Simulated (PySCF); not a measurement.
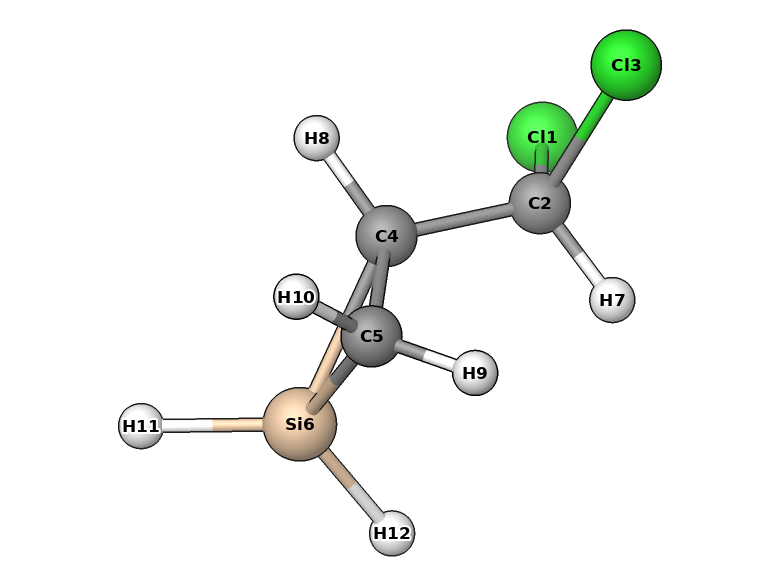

The computed structure is the end point of a GFN2-xTB optimisation. No frequency run is at hand to confirm it as a minimum. Properties computed with B3LYP/pcJ-1 indirect spin-spin coupling, non-relativistic, gas phase (PySCF 2.14.0). Isotopes: 13C, 1H, 29Si.

Give the spin–spin coupling constants of these pairs, with the number of bonds between them: C4/Si6, C5/Si6, Si6/H11, Si6/H12, C2/Si6, Si6/H9, Si6/H10, Si6/H8, Si6/H7.

```tsv
pair	bonds apart	J (Hz)
C4, Si6	1	−20.0
C5, Si6	1	−26.8
Si6, H11	1	−290.1
Si6, H12	1	−287.3
C2, Si6	2	0.7
Si6, H9	2	3.4
Si6, H10	2	3.4
Si6, H8	2	2.4
Si6, H7	3	−2.2
```

The geometry is semi-empirical. Around Si such bond lengths and angles can be off by a tenth of an ångström or more and by several degrees, and values that hang on the shape move with them.

Cost: the B3LYP/pcJ-1 indirect spin-spin coupling run behind this (12 atoms in its input) took 62 s (wall time) on one thread (processor not recorded).
